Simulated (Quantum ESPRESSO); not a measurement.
# 1T-ZrS2, 2 layers, AA stacking, stepped through the field along the normal, part 2 of 4

What law, if any, do the results for 1T-ZrS2, 2 layers, AA stacking follow against the field along the normal?

Quantum ESPRESSO 7.5; plane-wave DFT, PBE, GBRV ultrasoft pseudopotentials.

So far. Step 2 (Relaxing cell and ions of the reference):  The last row is no step: it is a fresh SCF in the final cell with a new plane-wave basis, +0 meV from the row before.

**3. SCF with pw.x, 0 V/Å**

The self-consistent run of this member.

Level of this step: plane-wave DFT, PBE, GBRV ultrasoft pseudopotentials (Quantum ESPRESSO 7.5).

The input, m0.scf.in:

```
&control
  prefix = 'm0.scf'
  outdir = './out'
  pseudo_dir = './pseudo'
  calculation = 'scf'
  tprnfor = .true.
  tefield = .true.
  dipfield = .true.
/
&system
  ibrav = 0
  nat = 6
  ntyp = 2
  ecutwfc = 40
  ecutrho = 200
  occupations = 'smearing'
  smearing = 'fd'
  degauss = 0.002
  edir = 3
  emaxpos = 0.97
  eopreg = 0.04
  eamp = 0.0
  nbnd = 30
/
&electrons
  conv_thr = 1e-09
  mixing_beta = 0.4
  electron_maxstep = 120
  mixing_mode = 'plain'
/
ATOMIC_SPECIES
  S   32.0600  s_pbe_v1.4.uspp.F.UPF
  Zr  91.2240  zr_pbe_v1.uspp.F.UPF
CELL_PARAMETERS angstrom
  3.64344087900000 0.00000000000000 0.00000000000000
  -1.82172044000000 3.15531235900000 0.00000000000000
  0.00000000000000 0.00000000000000 26.50160826000000
ATOMIC_POSITIONS crystal
  S   0.666666666700 0.333333333300 0.336129368100
  Zr  0.000000000000 0.000000000000 0.391224211600
  S   0.333333333300 0.666666666700 0.446208298700
  S   0.666666666700 0.333333333300 0.553791701300
  Zr  0.000000000000 0.000000000000 0.608775788400
  S   0.333333333300 0.666666666700 0.663870631900
K_POINTS automatic
  12 12 1 0 0 0
```

Launch:

```sh
OMP_NUM_THREADS=1 mpirun -n 4 pw.x -nk 4 -in m0.scf.in > m0.scf.out
```

What it wrote:

```text
[banner, memory and clock lines left out]
Program PWSCF v.7.5 starts
[citation notice left out]

[...]
bravais-lattice index     =            0
     lattice parameter (alat)  =       6.8851  a.u.
     unit-cell volume          =    2055.9991 (a.u.)^3
     number of atoms/cell      =            6
     number of atomic types    =            2
     number of electrons       =        48.00
     number of Kohn-Sham states=           30
     kinetic-energy cutoff     =      40.0000  Ry
     charge density cutoff     =     200.0000  Ry
     scf convergence threshold =      1.0E-09
     mixing beta               =       0.4000
     number of iterations used =            8  plain     mixing
     Exchange-correlation= SLA  PW   PBE  PBE
                           (   1   4   3   4   0   0   0)

[...]
PseudoPot. # 1 for S  read from file:
     ./pseudo/s_pbe_v1.4.uspp.F.UPF
     Pseudo is Ultrasoft + core correction, Zval =  6.0
     Generated by new atomic code, or converted to UPF format
     Using radial grid of  907 points,  6 beta functions with:
                l(1) =   0
                l(2) =   0
                l(3) =   1
                l(4) =   1
                l(5) =   2
                l(6) =   2
     Q(r) pseudized with  8 coefficients,  rinner =    1.300   1.300   1.300
                                                       1.300   1.300

     PseudoPot. # 2 for Zr read from file:
     ./pseudo/zr_pbe_v1.uspp.F.UPF
     Pseudo is Ultrasoft + core correction, Zval = 12.0
     Generated by new atomic code, or converted to UPF format
     Using radial grid of  887 points,  6 beta functions with:
                l(1) =   0
                l(2) =   0
                l(3) =   1
                l(4) =   1
                l(5) =   2
                l(6) =   2
     Q(r) pseudized with  6 coefficients,  rinner =    1.200   1.200   1.200
                                                       1.200   1.200

     atomic species   valence    mass     pseudopotential
     S                 6.00    32.06000     S ( 1.00)
     Zr               12.00    91.22400     Zr( 1.00)

     No symmetry found

[...]
number of k points=    74  Fermi-Dirac smearing, width (Ry)=  0.0020
[...]
Dense  grid:    98217 G-vectors     FFT dimensions: (  32,  32, 225)

     Smooth grid:    70077 G-vectors     FFT dimensions: (  27,  27, 216)

     Initial potential from superposition of free atoms

     starting charge      47.9956, renormalised to      48.0000

     negative rho (up, down):  1.236E-01 0.000E+00

     Adding external electric field

     Computed dipole along edir(3) :
        Dipole               -0.0000 Ry au,         -0.0000 Debye
        Dipole field         -0.0000 Ry au,

        Potential amp.        0.0000 Ry
        Total length         48.0776 bohr

     Starting wfcs are   42 randomized atomic wfcs

     per-process dynamical memory:   140.7 Mb

     Self-consistent Calculation

     iteration #  1     ecut=    40.00 Ry     beta= 0.40
     Davidson diagonalization with overlap
     ethr =  1.00E-02,  avg # of iterations =  2.0

     Threshold (ethr) on eigenvalues was too large:
     Diagonalizing with lowered threshold

     Davidson diagonalization with overlap
     ethr =  8.13E-04,  avg # of iterations =  1.7

     negative rho (up, down):  1.253E-01 0.000E+00

     Adding external electric field

     Computed dipole along edir(3) :
        Dipole               -0.0003 Ry au,         -0.0008 Debye
        Dipole field         -0.0000 Ry au,

        Potential amp.        0.0002 Ry
        Total length         48.0776 bohr

     total energy              =    -295.31035596 Ry
     estimated scf accuracy    <       0.39704538 Ry

     iteration #  2     ecut=    40.00 Ry     beta= 0.40
[...]
negative rho (up, down):  1.266E-01 0.000E+00

[...]
Dipole                0.0008 Ry au,          0.0020 Debye
[...]
total energy              =    -295.36589769 Ry
     estimated scf accuracy    <       0.07208677 Ry

     iteration #  3     ecut=    40.00 Ry     beta= 0.40
[...]
negative rho (up, down):  1.277E-01 0.000E+00

[...]
Dipole               -0.0015 Ry au,         -0.0037 Debye
[...]
total energy              =    -295.38186350 Ry
     estimated scf accuracy    <       0.01134464 Ry

     iteration #  4     ecut=    40.00 Ry     beta= 0.40
[...]
negative rho (up, down):  1.288E-01 0.000E+00

[...]
Dipole                0.0077 Ry au,          0.0197 Debye
[...]
total energy              =    -295.38263761 Ry
     estimated scf accuracy    <       0.00270538 Ry

     iteration #  5     ecut=    40.00 Ry     beta= 0.40
[...]
negative rho (up, down):  1.288E-01 0.000E+00

[...]
Dipole               -0.0053 Ry au,         -0.0134 Debye
[...]
total energy              =    -295.38297860 Ry
     estimated scf accuracy    <       0.00074614 Ry

     iteration #  6     ecut=    40.00 Ry     beta= 0.40
[...]
negative rho (up, down):  1.288E-01 0.000E+00

[...]
Dipole                0.0018 Ry au,          0.0045 Debye
[...]
total energy              =    -295.38291301 Ry
     estimated scf accuracy    <       0.00032651 Ry

[...]
iteration # 11     ecut=    40.00 Ry     beta= 0.40
[...]
negative rho (up, down):  1.287E-01 0.000E+00

[...]
Dipole               -0.0001 Ry au,         -0.0002 Debye
[...]
total energy              =    -295.38301479 Ry
     estimated scf accuracy    <       0.00000013 Ry

     iteration # 12     ecut=    40.00 Ry     beta= 0.40
[...]
negative rho (up, down):  1.287E-01 0.000E+00

[...]
Dipole                0.0000 Ry au,          0.0001 Debye
[...]
total energy              =    -295.38301482 Ry
     estimated scf accuracy    <       0.00000003 Ry

     iteration # 13     ecut=    40.00 Ry     beta= 0.40
[...]
negative rho (up, down):  1.287E-01 0.000E+00

[...]
Dipole               -0.0000 Ry au,         -0.0000 Debye
[...]
total energy              =    -295.38301482 Ry
     estimated scf accuracy    <       0.00000003 Ry

     iteration # 14     ecut=    40.00 Ry     beta= 0.40
[...]
negative rho (up, down):  1.287E-01 0.000E+00

[...]
Dipole                0.0000 Ry au,          0.0001 Debye
[...]
End of self-consistent calculation

          k = 0.0000 0.0000 0.0000 (  8651 PWs)   bands (ev):

   -49.2651 -49.2650 -27.3363 -27.3358 -27.1761 -27.1761 -27.1761 -27.1761
   -12.9987 -12.8125 -11.8534 -11.6095  -4.5740  -3.9259  -3.0585  -3.0585
    -3.0305  -3.0305  -1.7244  -0.7307  -0.4825  -0.4825  -0.3907  -0.3907
     1.2592   1.2592   1.2827   1.2827   2.0940   2.3166

          k = 0.0000 0.0962 0.0000 (  8682 PWs)   bands (ev):

   -49.2637 -49.2636 -27.3321 -27.3317 -27.1954 -27.1953 -27.1802 -27.1802
   -12.9259 -12.7406 -11.8574 -11.6246  -4.4870  -3.8575  -3.2428  -3.1442
    -3.0188  -2.9849  -1.4800  -0.9836  -0.8614  -0.6936  -0.6198  -0.5878
     1.3213   1.3543   1.5079   1.5337   2.1811   2.4440

[...]
the Fermi energy is     0.1160 ev

!    total energy              =    -295.38301483 Ry
     estimated scf accuracy    <          1.6E-10 Ry
     smearing contrib. (-TS)   =      -0.00000000 Ry
     internal energy E=F+TS    =    -295.38301483 Ry

     The total energy is F=E-TS. E is the sum of the following terms:
     one-electron contribution =   -2162.99077164 Ry
     hartree contribution      =    1085.00394540 Ry
     xc contribution           =     -69.39496846 Ry
     ewald contribution        =     851.99877988 Ry
     electric field correction =       0.00000000 Ry

     convergence has been achieved in  14 iterations

     negative rho (up, down):  1.287E-01 0.000E+00

     Forces acting on atoms (cartesian axes, Ry/au):

     atom    1 type  1   force =    -0.00000005    0.00000001   -0.00348234
     atom    2 type  2   force =    -0.00000006   -0.00000012   -0.00307577
     atom    3 type  1   force =    -0.00000000    0.00000002   -0.00066283
     atom    4 type  1   force =    -0.00000003   -0.00000000    0.00066541
     atom    5 type  2   force =     0.00000011    0.00000006    0.00307275
     atom    6 type  1   force =     0.00000003    0.00000003    0.00348278

     Total force =     0.006636     Total SCF correction =     0.000045

[...]
```

Run time: 2.9 min. Hardware: 4 MPI ranks of Arm Neoverse V1, shared host; peak memory 0.97 GiB; 11 min of CPU time.

This step gave:

| Quantity | Value |
| --- | --- |
| free energy | -4018.8907 eV |
| Fermi energy | 0.116 eV |
| dipole along the normal | 2.08e-5 e·Å |
| valence top, on the run's zero | -0.3907 eV |
| conduction bottom, on the run's zero | 0.6342 eV |
| gap by band count | 1.025 eV |

**4. Electrostatic potential, 0 V/Å**

plot_num = 11 writes the bare and Hartree potential, from which vacuum levels or, in a crystal, the mean potential are read.

The input, m0.pot.in:

```
&inputpp
  prefix = 'm0.scf'
  outdir = './out'
  filplot = 'm0.pot.dat'
  plot_num = 11
/
```

Launch:

```sh
OMP_NUM_THREADS=1 mpirun -n 4 pp.x -in m0.pot.in > m0.pot.out
```

What it wrote:

```text
[banner, memory and clock lines left out]
Program POST-PROC v.7.5 starts

          URL

     ./out/m0.scf.save/

     IMPORTANT: XC functional enforced from input :
     Exchange-correlation= PBE
                           (   1   4   3   4   0   0   0)
     Any further DFT definition will be discarded
     Please, verify this is what you really want

     negative rho (up, down):  1.287E-01 0.000E+00

     Adding external electric field

     Computed dipole along edir(3) :
        Dipole                0.0000 Ry au,          0.0001 Debye
        Dipole field          0.0000 Ry au,

        Potential amp.       -0.0000 Ry
        Total length         48.0776 bohr

     Calling punch_plot, plot_num =  11

     Adding external electric field

     Computed dipole along edir(3) :
        Dipole                0.0000 Ry au,          0.0001 Debye
        Dipole field          0.0000 Ry au,

        Potential amp.       -0.0000 Ry
        Total length         48.0776 bohr

     Writing data to file  m0.pot.dat
     Message from routine chdens:
     namelist plot not found or invalid, exiting
```

It took 1.1 s on 4 MPI ranks; peak memory 0.11 GiB.

This step gave:

- slope of the potential above: 1.20e-5 eV/Å
- upper vacuum line continued to the top atoms, over the valence top: 6.387 eV
- slope of the potential below: -8.40e-6 eV/Å
- lower vacuum line continued to the bottom atoms, over the valence top: 6.388 eV
- vacuum level at the upper face over the valence top of the mesh: 6.387 eV
- vacuum level at the lower face over the valence top of the mesh: 6.388 eV

The potential energy, planar mean oscillates, so the rows of the table below give means over windows of 1.83 Å about each position, cut where the curve ends. Its maxima inside the range that stand out by 2 % of the span (Å: eV): 9.5: -5.54, 11.2: -5.63, 13.3: 5.47, 15.3: -5.63, 17.0: -5.54. Its minima: 9.0: -9.10, 10.4: -20.3, 11.8: -9.17, 14.7: -9.17, 16.1: -20.3, 17.6: -9.11.

Electrostatic potential energy of an electron, with the sawtooth; zero at the highest filled level of the SCF mesh. Potential energy, planar mean against z; means over each step:

| z (Å) | potential energy, planar mean (eV) |
| --- | --- |
| 0.92 | 6.39 |
| 2.75 | 6.39 |
| 4.58 | 6.39 |
| 6.41 | 6.34 |
| 8.23 | -0.349 |
| 10.07 | -12.4 |
| 11.89 | -4.48 |
| 13.73 | 1.58 |
| 15.55 | -12.0 |
| 17.38 | -6.65 |
| 19.21 | 5.64 |
| 21.05 | 6.38 |
| 22.88 | 6.39 |
| 24.70 | 6.39 |

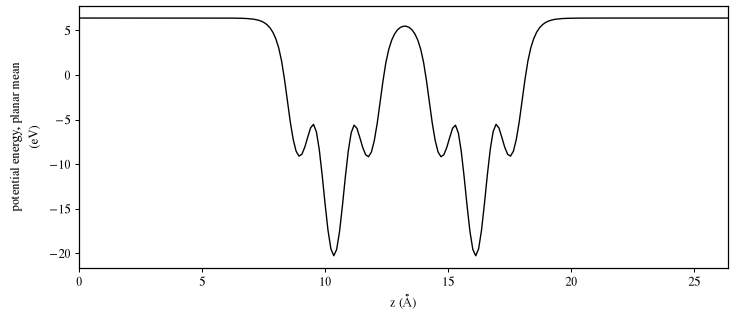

Potential energy, planar mean against z.

(Part 2 of 4 ends here.)

[Logs are printed without paths, hosts, clocks, repeated set-up lines and the standing remarks that a program may print on its own settings, such as how far it seeks lower states.]

[Hosts, paths, dates, database ids (printed as entryN), source tags and the programs' standing remarks are cut or masked in the printed files.]

[Maps of the electrostatic potential energy from the unnamed code leave out the sawtooth potential of an applied field or a dipole correction, so their vacuum need not be flat; planar profiles and work functions include it.]
